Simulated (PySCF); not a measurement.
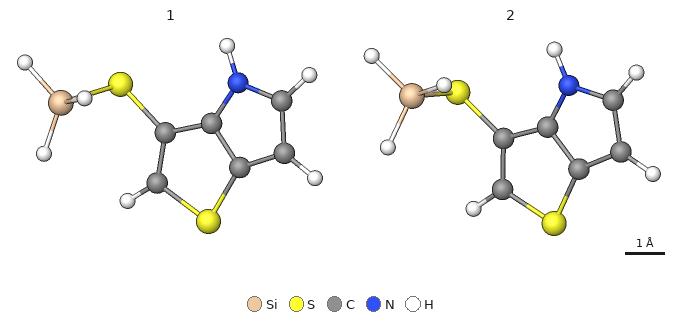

Two geometries of C$_{6}$H$_{7}$NS$_{2}$Si, drawn at one scale. One is the start of a relaxation, the other its converged end. The picture is a ball-and-stick view, seen at a tilt.

These are results of PBE0-D3(BJ)/def2-SVP geometry optimisation, gas phase in PySCF, not measurements. 

### Which geometry has the lower energy?

Structure 2 is the relaxed one. The start comes from GFN2-xTB. Its atoms were then displaced at random by about 0.01 Å. An H atom moves most after the best rigid fit: 0.62 Å. Largest moves by element: H 0.62 Å, Si 0.36 Å, S 0.34 Å, C 0.34 Å, N 0.26 Å. Near-neighbour distances that change, for instance: H–Si 1.432 → 1.493 Å, C–H 1.039 → 1.089 Å, C–S 1.773 → 1.734 Å, C–C 1.392 → 1.424 Å. Among the angles between lasting bonds that change: H–Si–H 117.0° → 110.1°, S–Si–H 101.6° → 106.4°, S–Si–H 105.7° → 110.1°. Among other motions, torsion angles change about C–S by about 25°. Over 10 geometry steps the energy falls by 28.3 kJ/mol.

Run time: the PBE0-D3(BJ)/def2-SVP geometry optimisation behind this (17 atoms in its input) took 3.9 min of wall time on one thread of Arm Neoverse V1, with a peak memory of 0.85 GiB. The host was shared with other jobs.
